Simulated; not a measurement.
# ScCl3 monolayer in a perpendicular field

Aim: how the ScCl3 monolayer screens a field along its normal, and what the field does to its bands. A positive field points along +c.

Calculated with an electronic-structure code; plane-wave DFT, PBE-D3(BJ), built-in PAW, in the first sound run; inputs show where later runs differ.

### Step 1. Starting point

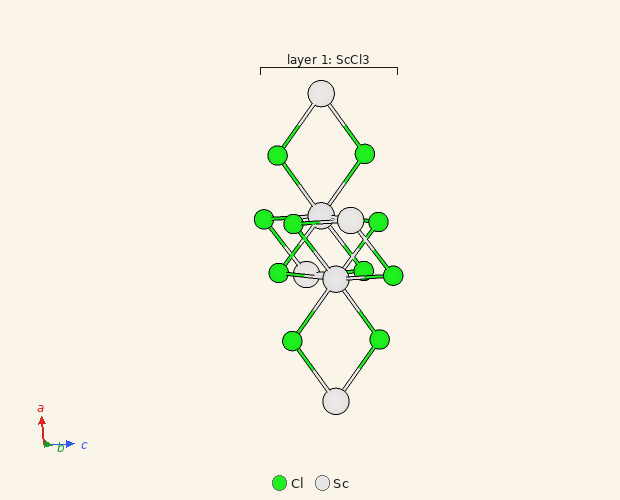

The starting structure, seen from the side, with the c axis across the page (chlorine green, scandium white). Some periodic images of atoms are drawn too.

The cell holds 8 atoms: 6 Cl and 2 Sc. Cell: a = 6.703 Å, b = 6.702 Å, c = 37.156 Å, α = 90.0°, β = 90.0°, γ = 120.0°. Vacuum lies along c.

### Step 2. Relaxation

The starting cell is a guess, so the in-plane lattice and the atoms are relaxed first, with the slab cut off from its images along the normal.

Contents of input.yaml:

```yaml
crystal:
  lattice:
    - [6.7025, 0.0, 0.0]
    - [-3.35125, 5.8045352689, 0.0]
    - [0.0, 0.0, 37.1563400016]
  atoms:
    - { symbol: Cl, position: [0.64, 0.0, 0.458871891] }
    - { symbol: Cl, position: [0.0, 0.64, 0.458871891] }
    - { symbol: Cl, position: [0.36, 0.36, 0.458871891] }
    - { symbol: Sc, position: [0.3333333333, 0.6666666667, 0.5] }
    - { symbol: Sc, position: [0.6666666667, 0.3333333333, 0.5] }
    - { symbol: Cl, position: [0.36, 0.0, 0.541128109] }
    - { symbol: Cl, position: [0.0, 0.36, 0.541128109] }
    - { symbol: Cl, position: [0.64, 0.64, 0.541128109] }
  periodic: [true, true, false]
kpoints:
  mp_grid: { grid: [6, 6, 1] }
hamiltonian:
  xc: pbe
  dispersion: d3bj
scf:
  occupations: { method: fermi_dirac, width: 0.05 }
  convergence: { dr2_threshold: 1.0e-09 }
relax:
  f_tol: 0.004
  max_steps: 90
  cell: {}
output:
  write_potential: true
  write_density: true
  volumetric_format: npy
```

Started as:

```console
$ dft run input.yaml --threads 4 --pin off --max-ram 12288MiB --backend cpu --events-out ev --progress --plain --runs-dir out
```

Numbers of over 12 decimals in the logs are rounded to 6 here.

The program printed:

```text
Warning: relax.cell: scf.convergence.dr2_threshold = 1e-9 eV is looser than the 4.69296250896e-10 eV advised for a relaxation that steers and ends on the stress (1e-10 eV for each atom of the cell: 8, times the square of relax.cell.stress_2d_tol = 0.05 N/m over 13.1 Å (the atoms' height at the walk's start and 5 Å past either face), 3.830e-2 GPa, over a crystal's default 0.05). What an SCF threshold leaves in a stress goes as its square root, and in the free energy as the threshold itself, and one threshold admits the most on a small cell: [figures from the program's tests cut] Set scf.convergence.dr2_threshold to 4.69296250896e-10 eV or tighter. [rest of the remark cut]
Engine: dft, x86_64-unknown-linux-gnu
Pseudopotentials: kind: paw
Pseudopotential: Cl, paw, valence charge 7, recommended cutoff 420 eV (normal), Cl.paw
Pseudopotential: Sc, paw, valence charge 11, recommended cutoff 420 eV (normal), Sc.paw
Functional definition: PBE
  parameter kappa = 0.804
  parameter beta = 0.066725
  exchange = pbe_x(kappa = kappa, mu = beta*pi^2/3)
  correlation = pbe_c(beta = beta)
Crystal: 8 atoms, lattice volume = 1445.564 Å³
Basis set: ecut = 420 eV, 28277 PW (Γ), exchange–correlation on 90×90×500 points (8 copies of the dense FFT grid, shifted against one another)
Bands: 40, of which v1, the nominal top of the filled ones, is band 32 counted from 1 (31 counted from 0)
Symmetry: 12 space group operations
Space group: P-31m (ITA 162), of the structure as read, at distance tolerance 1.1e-4 Å
k-points: 7 of 36
Non-local potential: Cl, projectors of the file, l = 0: 2, l = 1: 2, l = 2: 2
Non-local potential: Sc, projectors of the file, l = 0: 3, l = 1: 2, l = 2: 3, l = 3: 1
PAW form: soft (Blöchl's): semilocal exchange-correlation on the pseudo side does not see the compensation charge
PAW one-centre angular grid: Cl, 110 points (default); XC on 64 Gauss nodes
PAW one-centre angular grid: Sc, 590 points (default); XC on 64 Gauss nodes
Initial density: superposition of atomic densities (neutral atoms: chi_scale 0, normalization atom), corrected by the library's trained network
Initial wavefunctions: pseudopotential atomic-orbital guess
Functional: x = pbe(κ = 0.804, μ = 0.219515), c = pbe(β = 0.066725)
SCF iter   1: F=—  HF=-10766.062506 eV  |F-HF|=—  |Δ(HF+E_count)|=         —  Δρ=4.52e-4  dr2=5.58e-3  ethr=1.77e-3  ⟨swp⟩=8.4  Hψ=1335  notcnv=0
preconditioner: auto → Resta (q_TF=auto, 1.623 Å⁻¹)  ε∞=1.7  [insulator: Δε(μ)=3.348 eV  Ē_g=7.814 eV  σ=0.050 eV  W_gap=1.00  n_scr=108 (ndim 8)  ℏωp=6.8 eV  f_vac=0.816  D(μ)=0.00/eV (n_scr^D=0)  ε∞_Penn≈1.7  vacuum switching on, ρ_ref=4.4e-3 e/Å³]
SCF iter   2: F=—  HF=-10766.065942 eV  |F-HF|=—  |Δ(HF+E_count)|=   3.44e-3  Δρ=2.79e-4  dr2=2.15e-3  ethr=8.72e-6  ⟨swp⟩=3.6  Hψ=738  notcnv=0  defer=13
SCF iter   3: F=—  HF=-10766.066076 eV  |F-HF|=—  |Δ(HF+E_count)|=   1.33e-4  Δρ=1.36e-4  dr2=1.68e-4  ethr=3.37e-6  ⟨swp⟩=2.1  Hψ=386  notcnv=0  defer=13
SCF iter   4: F=—  HF=-10766.067037 eV  |F-HF|=—  |Δ(HF+E_count)|=   9.62e-4  Δρ=3.51e-5  dr2=1.80e-5  ethr=2.63e-7  ⟨swp⟩=3.3  Hψ=623  notcnv=0  defer=13
SCF iter   5: F=—  HF=-10766.067065 eV  |F-HF|=—  |Δ(HF+E_count)|=   2.76e-5  Δρ=1.06e-5  dr2=1.23e-6  ethr=2.82e-8  ⟨swp⟩=2.6  Hψ=491  notcnv=0  defer=13
SCF iter   6: F=—  HF=-10766.066807 eV  |F-HF|=—  |Δ(HF+E_count)|=   2.58e-4  Δρ=2.21e-6  dr2=6.35e-8  ethr=1.93e-9  ⟨swp⟩=2.6  Hψ=557  notcnv=0  defer=13
SCF iter   7: F=—  HF=-10766.066807 eV  |F-HF|=—  |Δ(HF+E_count)|=   1.02e-8  Δρ=7.03e-7  dr2=5.45e-9  ethr=9.92e-11  ⟨swp⟩=2.7  Hψ=555  notcnv=0  defer=13
SCF iter   8: F=-10766.066807 eV  HF=-10766.066807 eV  |F-HF|=3.02e-9  |Δ(HF+E_count)|=   3.06e-9  Δρ=2.68e-7  dr2=5.94e-10  ethr=1.56e-12  ⟨swp⟩=9.1  Hψ=1831  notcnv=0
SCF 1 converged in 8 iterations: F = -10766.066807 eV  dr2 = 5.94e-10
  greatest PAW one-centre occupation: 0.998 electrons in one spin orbital (limit 2), on the Sc atom at site 4 (counted from 0), in its partial waves of l = 0
relax step   1: F+E_penalty+E_count = -10766.06680660 eV  Δ(F+E_penalty+E_count) = +0.000e0 eV  max|allowed force component| = 1.024e0 eV/Å  Δτ_max = 0.0000 Å  P = -3.712 N/m  Ω = 1445.564 Å³  fix = [c, alpha, beta]  reactions: c -0.000 N/m  (8 SCF iters, accepted)
Crystal: 8 atoms, lattice volume = 1416.453 Å³
Basis set: ecut = 420 eV, 27641 PW (Γ), exchange–correlation on 90×90×500 points (8 copies of the dense FFT grid, shifted against one another)
Initial density: handed on by an earlier stage of this run
Initial wavefunctions: those handed on with the density
iter 1 solved again at ethr=1.80e-3 eV; its pass at ethr=3.10e-3 eV (dr2=1.15e0 eV) is discarded
SCF iter   1: F=—  HF=-10767.007554 eV  |F-HF|=—  |Δ(HF+E_count)|=         —  Δρ=5.57e-3  dr2=1.27e0  ethr=1.80e-3  ⟨swp⟩=1.3  Hψ=1551  notcnv=0
preconditioner: auto → Resta (q_TF=auto, 1.628 Å⁻¹)  ε∞=1.7  [insulator: Δε(μ)=3.471 eV  Ē_g=8.232 eV  σ=0.050 eV  W_gap=1.00  n_scr=108 (ndim 8)  ℏωp=6.8 eV  f_vac=0.826  D(μ)=0.00/eV (n_scr^D=0)  ε∞_Penn≈1.7  vacuum switching on, ρ_ref=4.9e-3 e/Å³]
SCF iter   2: F=—  HF=-10766.798863 eV  |F-HF|=—  |Δ(HF+E_count)|=   2.09e-1  Δρ=3.54e-3  dr2=3.21e-1  ethr=1.80e-3  ⟨swp⟩=3.9  Hψ=683  notcnv=0
SCF iter   3: F=—  HF=-10766.720879 eV  |F-HF|=—  |Δ(HF+E_count)|=   7.80e-2  Δρ=1.08e-3  dr2=1.18e-2  ethr=5.01e-4  ⟨swp⟩=3.0  Hψ=533  notcnv=0  defer=8
SCF iter   4: F=—  HF=-10766.719059 eV  |F-HF|=—  |Δ(HF+E_count)|=   1.82e-3  Δρ=4.14e-4  dr2=3.06e-3  ethr=1.84e-5  ⟨swp⟩=2.4  Hψ=568  notcnv=0  defer=14
SCF iter   5: F=—  HF=-10766.718332 eV  |F-HF|=—  |Δ(HF+E_count)|=   7.27e-4  Δρ=9.03e-5  dr2=1.16e-4  ethr=4.78e-6  ⟨swp⟩=3.1  Hψ=590  notcnv=0  defer=14
SCF iter   6: F=—  HF=-10766.718336 eV  |F-HF|=—  |Δ(HF+E_count)|=   4.46e-6  Δρ=2.69e-5  dr2=7.96e-6  ethr=1.81e-7  ⟨swp⟩=3.7  Hψ=637  notcnv=0  defer=14
SCF iter   7: F=—  HF=-10766.718374 eV  |F-HF|=—  |Δ(HF+E_count)|=   3.77e-5  Δρ=4.96e-6  dr2=5.35e-7  ethr=1.24e-8  ⟨swp⟩=2.3  Hψ=507  notcnv=0  defer=14
SCF iter   8: F=—  HF=-10766.718114 eV  |F-HF|=—  |Δ(HF+E_count)|=   2.61e-4  Δρ=2.50e-6  dr2=1.29e-7  ethr=8.36e-10  ⟨swp⟩=2.3  Hψ=440  notcnv=0  defer=14
SCF iter   9: F=-10766.718114 eV  HF=-10766.718114 eV  |F-HF|=9.37e-10  |Δ(HF+E_count)|=   1.28e-8  Δρ=2.28e-7  dr2=8.57e-10  ethr=1.56e-12  ⟨swp⟩=9.4  Hψ=2489  notcnv=0
SCF 2 converged in 9 iterations: F = -10766.718114 eV  dr2 = 8.57e-10
[...]
SCF iter   3: F=—  HF=-10766.849257 eV  |F-HF|=—  |Δ(HF+E_count)|=   4.40e-3  Δρ=4.06e-4  dr2=1.87e-3  ethr=3.29e-5  ⟨swp⟩=2.3  Hψ=465  notcnv=0
SCF iter   4: F=—  HF=-10766.848960 eV  |F-HF|=—  |Δ(HF+E_count)|=   2.97e-4  Δρ=8.16e-5  dr2=8.86e-5  ethr=2.93e-6  ⟨swp⟩=3.4  Hψ=573  notcnv=0
SCF iter   5: F=—  HF=-10766.848935 eV  |F-HF|=—  |Δ(HF+E_count)|=   2.54e-5  Δρ=2.28e-5  dr2=1.05e-5  ethr=1.39e-7  ⟨swp⟩=2.9  Hψ=510  notcnv=0
SCF iter   6: F=—  HF=-10766.848926 eV  |F-HF|=—  |Δ(HF+E_count)|=   8.28e-6  Δρ=1.10e-5  dr2=3.73e-6  ethr=1.64e-8  ⟨swp⟩=2.7  Hψ=541  notcnv=0
SCF iter   7: F=—  HF=-10766.848666 eV  |F-HF|=—  |Δ(HF+E_count)|=   2.60e-4  Δρ=2.58e-6  dr2=1.97e-7  ethr=5.82e-9  ⟨swp⟩=2.1  Hψ=399  notcnv=0
SCF iter   8: F=-10766.848666 eV  HF=-10766.848666 eV  |F-HF|=1.87e-9  |Δ(HF+E_count)|=   3.32e-8  Δρ=2.98e-7  dr2=6.27e-10  ethr=1.56e-12  ⟨swp⟩=10.3  Hψ=2525  notcnv=0
SCF 3 converged in 8 iterations: F = -10766.848666 eV  dr2 = 6.27e-10
relax step   3: F+E_penalty+E_count = -10766.84866641 eV  Δ(F+E_penalty+E_count) = -1.306e-1 eV  max|allowed force component| = 3.938e-2 eV/Å  Δτ_max = 0.0741 Å  P = -0.872 N/m  Ω = 1374.422 Å³  energy of the carried Pulay correction = +4.503e-4 eV  fix = [c, alpha, beta]  reactions: c -0.000 N/m  (8 SCF iters, accepted)
[...]
relax step   4: F+E_penalty+E_count = -10766.89015268 eV  Δ(F+E_penalty+E_count) = -4.149e-2 eV  max|allowed force component| = 5.014e-2 eV/Å  Δτ_max = 0.0311 Å  P = -0.267 N/m  Ω = 1326.573 Å³  energy of the carried Pulay correction = +7.661e-4 eV  fix = [c, alpha, beta]  reactions: c -0.000 N/m  (8 SCF iters, accepted)
[...]
relax step   5: F+E_penalty+E_count = -10766.89742938 eV  Δ(F+E_penalty+E_count) = -7.277e-3 eV  max|allowed force component| = 1.843e-2 eV/Å  Δτ_max = 0.0292 Å  P = -0.061 N/m  Ω = 1309.771 Å³  energy of the carried Pulay correction = +8.797e-4 eV  fix = [c, alpha, beta]  reactions: c -0.000 N/m  (7 SCF iters, accepted)
[...]
relax step   6: F+E_penalty+E_count = -10766.89805549 eV  Δ(F+E_penalty+E_count) = -6.261e-4 eV  max|allowed force component| = 1.026e-3 eV/Å  Δτ_max = 0.0108 Å  P = -0.009 N/m  Ω = 1305.865 Å³  energy of the carried Pulay correction = +9.062e-4 eV  fix = [c, alpha, beta]  reactions: c -0.000 N/m  (8 SCF iters, accepted)
Initial wavefunctions: pseudopotential atomic-orbital guess (no wavefunctions were taken with the density)
iter 1 solved again at ethr=6.39e-8 eV; its pass at ethr=3.10e-3 eV (dr2=4.09e-5 eV) is discarded
SCF iter   1: F=—  HF=-10766.897482 eV  |F-HF|=—  |Δ(HF+E_count)|=         —  Δρ=3.18e-5  dr2=1.63e-6  ethr=6.39e-8  ⟨swp⟩=5.6  Hψ=2656  notcnv=0
preconditioner: auto → Resta (q_TF=auto, 1.650 Å⁻¹)  ε∞=1.7  [insulator: Δε(μ)=3.866 eV  Ē_g=8.758 eV  σ=0.050 eV  W_gap=1.00  n_scr=108 (ndim 8)  ℏωp=7.1 eV  f_vac=0.820  D(μ)=0.00/eV (n_scr^D=0)  ε∞_Penn≈1.7  vacuum switching on, ρ_ref=5.6e-3 e/Å³]
SCF iter   2: F=—  HF=-10766.897180 eV  |F-HF|=—  |Δ(HF+E_count)|=   3.02e-4  Δρ=1.59e-5  dr2=4.13e-7  ethr=2.55e-9  ⟨swp⟩=2.0  Hψ=502  notcnv=0
SCF iter   3: F=—  HF=-10766.897181 eV  |F-HF|=—  |Δ(HF+E_count)|=   6.71e-7  Δρ=2.13e-6  dr2=8.60e-8  ethr=6.45e-10  ⟨swp⟩=2.0  Hψ=450  notcnv=0
SCF iter   4: F=—  HF=-10766.897181 eV  |F-HF|=—  |Δ(HF+E_count)|=   1.66e-8  Δρ=7.83e-7  dr2=9.13e-9  ethr=1.34e-10  ⟨swp⟩=3.0  Hψ=530  notcnv=0
SCF iter   5: F=-10766.897181 eV  HF=-10766.897181 eV  |F-HF|=6.40e-10  |Δ(HF+E_count)|=  7.13e-10  Δρ=2.27e-7  dr2=2.23e-10  ethr=1.56e-12  ⟨swp⟩=11.3  Hψ=2168  notcnv=0
SCF 7 converged in 5 iterations: F = -10766.897181 eV  dr2 = 2.23e-10
relax step   7: F+E_penalty+E_count = -10766.89718060 eV  Δ(F+E_penalty+E_count) = +8.749e-4 eV  max|allowed force component| = 9.343e-4 eV/Å  Δτ_max = 0.0000 Å  P = -0.009 N/m  Ω = 1305.865 Å³  fix = [c, alpha, beta]  reactions: c -0.000 N/m  stress off target by 9.36e-3 N/m on what of the cell is left free  SCF on the basis re-selected at this cell (its energy is not comparable with the rows above)  (5 SCF iters)
basis re-selected at this cell: Δ(F+E_penalty+E_count) = +8.749e-4 eV, ΔP = -0.000 N/m vs the last step (what re-selecting the basis moved, of the pressure what is left beyond the Pulay correction that the steps carried, after the strain that the cell walked since its last selection, with what the two solves' SCF thresholds leave and, on support functions, any second-order correction that the steps lacked; it is no m [...]
WARN: The output density's exchange-correlation potential varies sharply where the density is thin. Do not read a vacuum level from v_tot or v_xc, or from such a field of the output density. On a cell that repeats whose density bears no net charge and no dipole along the vacuum's axis use v_es (v_loc + v_h of the components); under efield.dipole_correction with no amplitude use v_es + v_field, which holds any externa [...]
SCF converged after 5 iterations
Free energy (F): -10766.897181 eV
Harris-Foulkes:  -10766.897181 eV  (|F-HF|=6.40e-10)
Internal energy: -10766.897181 eV  (E = F + TS)
E sigma→0 (E₀):  -10766.897181 eV
Fermi energy:    -6.230629 eV
--- Per-component energies (eV) ---
  E_band       = -1231.250576
  E_kinetic    = 1488.848260
  E_local      = -86396.804511  (includes V_loc(G=0)·N_el)
  E_nonlocal   = 328.514919
  E_hartree    = 42274.824553
  E_xc         = -853.573711
  E_vxc        = -993.111173  (∫ρ·V_xc dr)
  E_paw        = -5863.554288  (= ΣΔE_a)
  E_vpaw       = -208.347986  (= ΣTr[D̂ρ^β])
  E_aug_tail   = 0.000563  (compensation charges beyond the density's cutoff)
  E_ewald      = 38256.068197
  E_disp       = -1.221162  (pairwise vdW)
  E_smearing   = -0.000000  (= −TS)
  E_closure    = -0.000000  (closes the sum)
  Σ components = -10766.897181   (vs F -10766.897181, Δ=0.00e0)
--- Forces (eV/Å), atoms counted from 1 ---
  atom   1  Cl     0.00049267     0.00000000     0.00093433
  atom   2  Cl    -0.00024634     0.00042667     0.00093433
  atom   3  Cl    -0.00024634    -0.00042667     0.00093433
  atom   4  Sc     0.00000000    -0.00000000    -0.00000000
  atom   5  Sc     0.00000000     0.00000000     0.00000000
  atom   6  Cl    -0.00049267    -0.00000000    -0.00093433
  atom   7  Cl     0.00024634    -0.00042667    -0.00093433
  atom   8  Cl     0.00024634     0.00042667    -0.00093433
  max |Σ_I F_I| component: 5.20e-18 eV/Å
--- 2D stress c σ (N/m, compression-positive) ---
       -0.009363       0.000000      -0.000000
       -0.000000      -0.009363       0.000000
       -0.000000       0.000000      -0.000000
  P = ½ c Tr σ = -0.0094 N/m
--- Band table (eV; the first three rows and the last of 7) ---
  k-point 0: bands = [... 28 lower, -8.3254, -8.3254, -8.1583, -8.1583, -3.9650, -3.9650, -3.9418, -3.8904, ... 4 higher]
  k-point 1: bands = [... 28 lower, -8.4136, -8.3459, -8.2990, -8.2017, -4.0763, -4.0274, -3.9509, -3.7442, ... 4 higher]
  k-point 2: bands = [... 28 lower, -8.6115, -8.4107, -8.2642, -8.2046, -4.2033, -4.1727, -3.9207, -3.7913, ... 4 higher]
  k-point 6: bands = [... 28 lower, -8.5651, -8.4597, -8.3060, -8.3060, -4.2769, -4.2769, -3.9970, -3.7725, ... 4 higher]
--- Relaxed structure (6 steps of the walk, 6 accepted, 1 SCFs on fresh bases) ---
  F+E_penalty+E_count = -10766.89718060 eV   max|allowed force component| = 9.343e-4 eV/Å   (the final SCF, on the basis selected at the relaxed cell)
  cell:  # Å, volume = 1305.8647 Å³
    - [6.370409, 0, 0]
    - [-3.185205, 5.516936, 0]
    - [0, 0, 37.1563400016]
  atoms:
    - { symbol: Cl, position: [0.641193, -1.0426651204335711e-18, 0.461696] }
    - { symbol: Cl, position: [0, 0.641193, 0.461696] }
    - { symbol: Cl, position: [0.358807, 0.358807, 0.461696] }
    - { symbol: Sc, position: [0.333333, 0.666667, 0.5] }
    - { symbol: Sc, position: [0.666667, 0.333333, 0.5] }
    - { symbol: Cl, position: [0.358807, 2.955237061689141e-19, 0.538304] }
    - { symbol: Cl, position: [8.326672684688674e-17, 0.358807, 0.538304] }
    - { symbol: Cl, position: [0.641193, 0.641193, 0.538304] }
```

Wall time 51 s (4 threads of Intel Xeon Platinum 8375C at 2.90GHz (Ice Lake), shared host); peak memory 2.1 GiB; 3.3 min of CPU time.

Step by step:

| step | energy less that of the first step (eV) | largest force component (eV/Å) | volume (Å³) |
| --- | --- | --- | --- |
| 1 | 0.0000 | 1.0243 | 1445.56 |
| 2 | -0.6513 | 0.3836 | 1416.45 |
| 3 | -0.7819 | 0.0394 | 1374.42 |
| 4 | -0.8233 | 0.0501 | 1326.57 |
| 5 | -0.8306 | 0.0184 | 1309.77 |
| 6 | -0.8312 | 0.0010 | 1305.86 |
| 7* | -0.8304 | 0.0009 | 1305.86 |

Relaxation steps marked * repeat the geometry before them on a plane-wave basis chosen anew for their cell, so energy and pressure can jump there.

The run keeps the 12 symmetry operations that it works with, so distortions that break them were not tested.

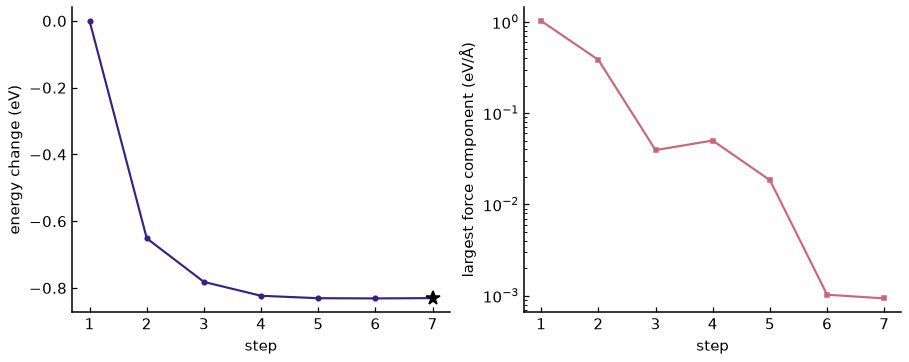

Energy and largest force along the relaxation. Stars mark steps on a basis chosen anew.

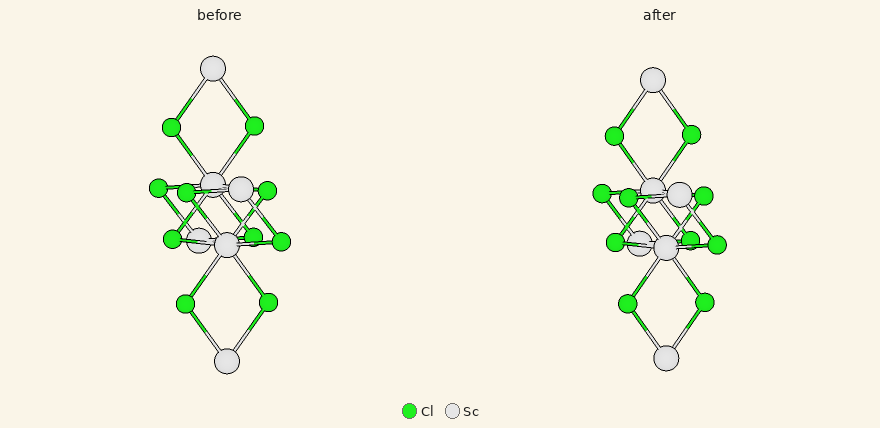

Before and after, at one scale.

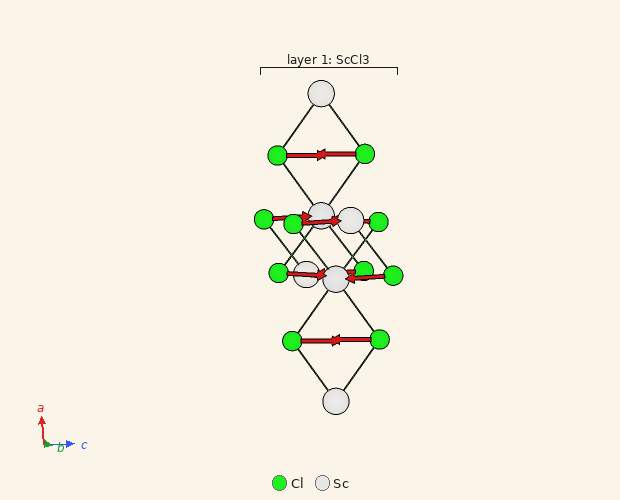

Displacements in the relaxation, exaggerated, measured against the changing cell; the longest in the cell stands for 0.11 Å. Some periodic images of atoms are drawn too.

| cell as run | before | after | change |
| --- | --- | --- | --- |
| a (Å) | 6.703 | 6.370 | -5.0 % |
| b (Å) | 6.702 | 6.370 | -5.0 % |

The atoms that moved most (Å, along periodic axes as changes of fractional coordinates times the final cell, across vacuum about the mean position):

| atom | dx | dy | dz | length |
| --- | --- | --- | --- | --- |
| Cl6 | -0.008 | 0.000 | -0.105 | 0.105 |
| Cl7 | 0.004 | -0.007 | -0.105 | 0.105 |
| Cl8 | 0.004 | 0.007 | -0.105 | 0.105 |
| Cl2 | -0.004 | 0.007 | 0.105 | 0.105 |
| Cl3 | -0.004 | -0.007 | 0.105 | 0.105 |
| Cl1 | 0.008 | 0.000 | 0.105 | 0.105 |

The relaxed structure:

```cif
data_structure
_symmetry_space_group_name_H-M 'P 1'
_symmetry_Int_Tables_number 1
_cell_length_a 6.3704
_cell_length_b 6.3704
_cell_length_c 37.1563
_cell_angle_alpha 90.000
_cell_angle_beta 90.000
_cell_angle_gamma 120.000
_cell_volume 1305.86
loop_
_atom_site_label
_atom_site_type_symbol
_atom_site_fract_x
_atom_site_fract_y
_atom_site_fract_z
_atom_site_occupancy
Cl1 Cl 0.64119 0.00000 0.46170 1
Cl2 Cl 0.00000 0.64119 0.46170 1
Cl3 Cl 0.35881 0.35881 0.46170 1
Sc4 Sc 0.33333 0.66667 0.50000 1
Sc5 Sc 0.66667 0.33333 0.50000 1
Cl6 Cl 0.35881 0.00000 0.53830 1
Cl7 Cl 0.00000 0.35881 0.53830 1
Cl8 Cl 0.64119 0.64119 0.53830 1
```

This step gave:

| Property | Result |
| --- | --- |
| gap on the k-mesh | 3.866 eV |

The lattice constant a goes from 6.703 to 6.370 Å.

(Part 1 of 4 ends here.)

[Logs are printed without paths, hosts, clocks, repeated set-up lines and the standing remarks that a program may print on its own settings, such as how far it seeks lower states.]

[Hosts, paths, dates, database ids (printed as entryN), source tags and the programs' standing remarks are cut or masked in the printed files.]

[Maps of the electrostatic potential energy from the program leave out the sawtooth potential of an applied field or a dipole correction, so their vacuum need not be flat; planar profiles and work functions include it.]
